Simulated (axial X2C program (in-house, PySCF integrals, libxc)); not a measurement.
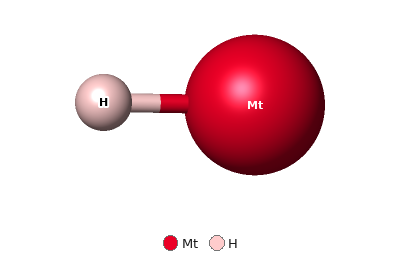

The molecule at the reference distance of 1.629 Å.

**Run report: MtH⁻, relativistic diatomic calculation**

- system: MtH⁻, single determinant with M_S = 1/2 and |Λ| = 2.
- method: HF, spin-free X2C-1e, Mt dyall-av3z, H dyall-av3z (cores contracted) (axial X2C program (in-house, PySCF integrals, libxc))

The input:
```
{"zs": [109, 1], "q": -1, "bas": ["dyall-av3z", "dyall-av3z"], "levels": ["PBE0", "HF", "B3LYP", "B97-3"], "cc": false, "r0": 1.61, "npts": 10, "nst": 2, "ntry": 6}
```

The line is the task of a batch: nuclear charges, charge, bases, the levels to run, a first guess of the distance and further settings. This report covers HF without spin-orbit coupling. The log is that of the reference distance 1.629 Å.

The run was one of a batch that the task file lists, launched with:
```bash
python <driver script> task.json out
```

Output:
```
spin-free X2C-1e  HF
basis functions 238  fitting functions 1117  grid points 5066
iter        total energy     max residual
   1     -43674.363928026     2.29e+00
   2     -43674.411953969     1.73e-02
   3     -43674.414591030     7.99e-02
   4     -43674.416184806     4.76e-02
   5     -43674.416967899     3.59e-03
   6     -43674.417785384     3.94e-02
   7     -43674.418320981     3.60e-02
   8     -43674.418627671     1.10e-02
   9     -43674.418801280     9.92e-03
  10     -43674.418864732     9.16e-03
  11     -43674.418892723     2.31e-03
  12     -43674.418903782     1.68e-03
  13     -43674.418907697     1.85e-03
  14     -43674.418908562     5.62e-04
  15     -43674.418908732     8.71e-05
  16     -43674.418908789     2.30e-04
  17     -43674.418908813     1.12e-04
  18     -43674.418908817     9.56e-06
  19     -43674.418908818     1.10e-05
  20     -43674.418908818     5.71e-06
  21     -43674.418908818     5.67e-07
converged
one-electron -58942.69819026  Coulomb 15898.31299273  exact exchange -665.44213117  xc functional 0.00000000  nuclear repulsion 35.40841988
```

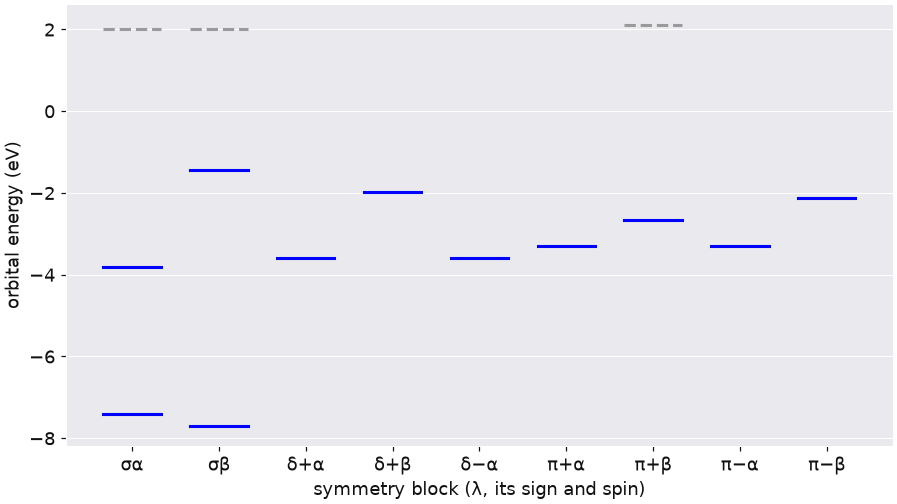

Orbital energies near the frontier at 1.63 Å, filled (solid) and empty (dashed); a label such as π−α means λ = −1 and α spin. The highest filled orbital (σβ; 45 % Mt s, 27 % Mt p) lies at −1.43 eV, the lowest empty one (σα; 96 % Mt p) at 2.01 eV.

What the run reported:

```tsv
quantity	value
outcome	not converged in a step after the SCF shown
largest ⟨S²⟩ along the curve	1.11
hardware	1 thread of Arm Neoverse N1, 98 GiB of memory available, shared host
wall time	7.8 s
peak memory	0.43 GiB
```

What went wrong:

The SCF whose log is shown converged, but a later step did not. The run therefore gave no full result. Hartree–Fock lacks correlation, so it usually binds too weakly. ⟨S²⟩ reaches 1.11 where a pure state of this multiplicity has 0.75, so the determinant is spin-contaminated.
